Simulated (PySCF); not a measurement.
**TcO3(OMe) (CH₃O₄Tc): what the electrons do**

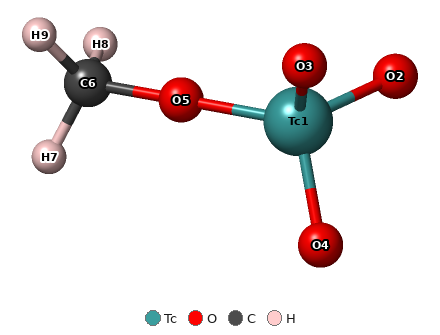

The molecule, with its atoms numbered as below. No frequency check shows the geometry to be a minimum.

Geometry (Å), atoms numbered from 1:

```
Tc1      0.3339   -0.0001    0.0000
O2       0.9524    0.0296   -1.5288
O3       0.9518    1.3093    0.7900
O4       0.9529   -1.3388    0.7388
O5      -1.3943    0.0025    0.0000
C6      -2.7726   -0.0016    0.0000
H7      -3.1417   -0.8962    0.5149
H8      -3.1421   -0.0004   -1.0321
H9      -3.1425    0.8915    0.5171
```

### 1. Bonding charge

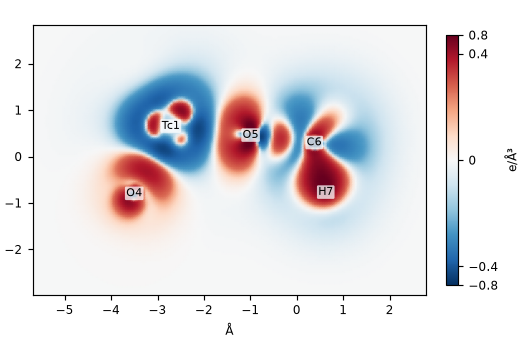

Deformation density (molecule less spherical, spin-averaged free atoms) in the plane of Tc1, O4, O5, C6 and H7; colour scale in e/Å³, logarithmic beyond ±0.1; red: gain, blue: loss.

Computed with PySCF, CAM-B3LYP/def2-SVP, geometry: GFN2-xTB. Core potentials replace the inner electrons of Tc; spin–orbit coupling isn't included. This is a single-reference result, which may miss multireference character in this system.

Q: Describe the bonding that the map shows.

A: C6–H7: +0.75 e/Å³ at the bond critical point (bond length 1.10 Å, Mayer order 1.0). Tc1–O4: +0.18 e/Å³ at the bond critical point (bond length 1.65 Å, Mayer order 1.9). O5–C6: −0.03 e/Å³ at the bond critical point (bond length 1.38 Å, Mayer order 0.9); up to 0.6 Å beside the axis the gain reaches +0.24 e/Å³. Tc1–O5: −0.09 e/Å³ at the bond critical point (bond length 1.73 Å, Mayer order 1.0); up to 0.6 Å beside the axis the gain reaches +0.13 e/Å³. In all, 2.3 electrons gather in the regions of gain relative to the promolecule. A small or negative value marks a very polar bond, one between electron-rich atoms, whose free-atom densities already overlap strongly, a long bond to a heavier atom, or a closed-shell contact such as a hydrogen bond.

Q: Where do the Hirshfeld charges lie?

A: The highest Hirshfeld charge is on Tc1 (+0.92 e), the lowest on O2, O3 and O4 (−0.30 e).

| atom | charge (e) |
| --- | --- |
| Tc1 | +0.92 |
| O2 | −0.30 |
| O3 | −0.30 |
| O4 | −0.30 |
| O5 | −0.20 |
| C6 | −0.01 |
| H7 | +0.06 |
| H8 | +0.06 |
| H9 | +0.06 |

### 2. Local ionisation energy

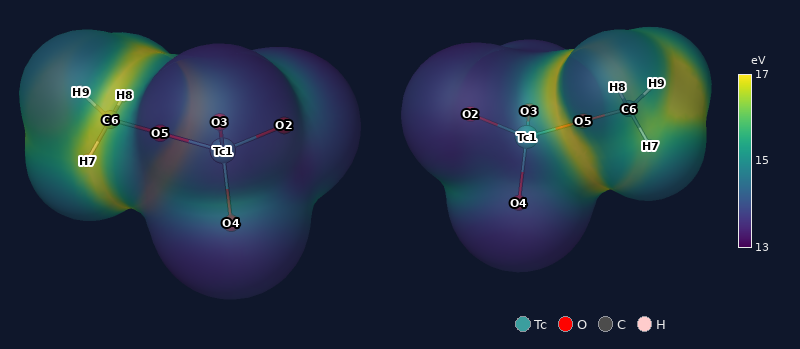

Average local ionisation energy on the surface of electron density 0.001 a.u. (back view left, front view right).

Q: Where are the most loosely bound electrons on this surface?

A: The lowest value is 13.5 eV, 1.7 Å from O4, and at like points elsewhere. For comparison, the highest occupied orbital lies at −10.6 eV.

### 3. In an electric field

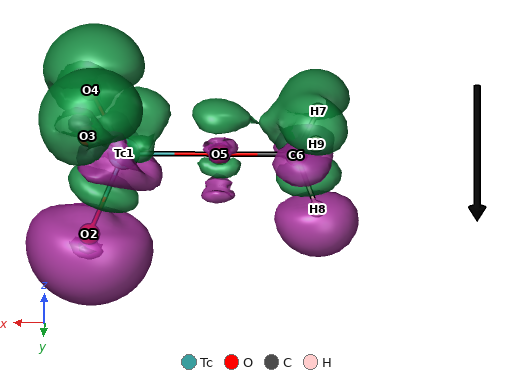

Change of the electron density in a uniform field of 0.21 V/Å along −z (arrow), surfaces at ±0.0015 e/Å³ (green: gain, purple: loss).

Method: PBE0/def2-TZVP; geometry: GFN2-xTB; program: PySCF. Core potentials replace the inner electrons of Tc; spin–orbit coupling isn't included. This is a single-reference result, which may miss multireference character in this system. A basis without diffuse functions makes polarisabilities too small.

Q: How large is the response?

A: The induced dipole is 0.56 D (along the field); α along this axis, from the fields in both directions, is 55 bohr³ (8.1 Å³).

Q: Which atoms gain and lose the most charge?

A: Electrons gather most on O3 and O4 alike (Hirshfeld charge changes by −0.011 e) and leave O2 most (+0.021 e); 0.051 electrons are displaced in all.

The PySCF runs shown took 21 s and 86 s on 1 thread of Intel(R) Xeon(R) Platinum 8259CL CPU @ 2.50GHz (Skylake/Cascade Lake), on a shared host.
